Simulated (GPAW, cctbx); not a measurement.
# Spherical atoms fitted to a bonded crystal: RbCaH₃

RbCaH₃ (space group Pm3̄m, No. 221); a = 4.536 Å. X-ray intensities were simulated from a density by PBE in GPAW (a 550 eV cutoff and 5 × 5 × 5 k-points), with known thermal motion and noise (60,000 counts for the strongest reflection, and 1 % on top), and then refined in cctbx with spherical atoms, as is usual. The goodness of fit tells how far the misfit exceeds the noise, for three ranges of the data; d is the spacing of the reflecting planes.

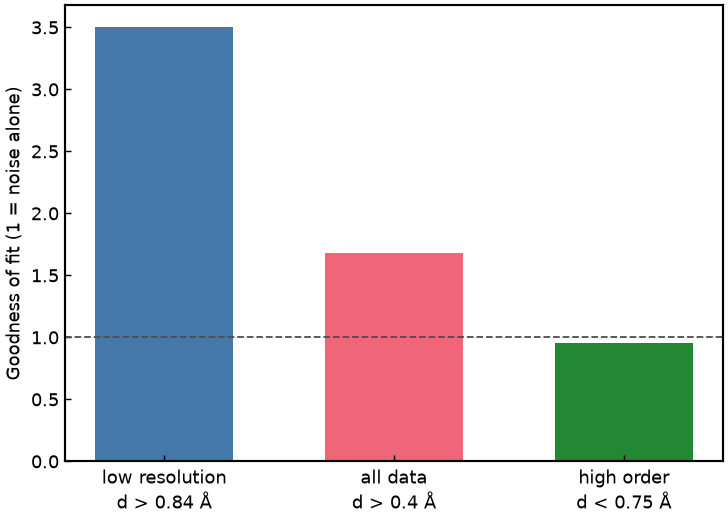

With the low-resolution data alone the goodness of fit is 3.5, with the high-order data 1.0. The shared and shifted outer electrons show at low angles; at high angles the cores do nearly all of the scattering, and they stay spherical.

Whether RbCaH₃ takes this structure at room conditions isn't tested here.

Wall times of the underlying runs (RbCaH3):

| program | run | level | atoms | k-mesh | cutoff | hardware | runs | wall time |
| --- | --- | --- | --- | --- | --- | --- | --- | --- |
| GPAW | SCF and density | PBE | 5 | 5×5×5 | 550 eV | 4 MPI ranks of Arm Neoverse V1, overloaded host | 1 | 13 s |
| cctbx | simulated reflections | – | – | – | – | 1 thread of Arm Neoverse V1, shared host | 1 | 0.38 s |
| cctbx | refinement | – | – | – | – | 1 thread of Arm Neoverse V1, shared host | 3 | 0.62 to 0.65 s each |

Each time is that of one step. Some steps read the files of earlier runs, which need not all be listed here.
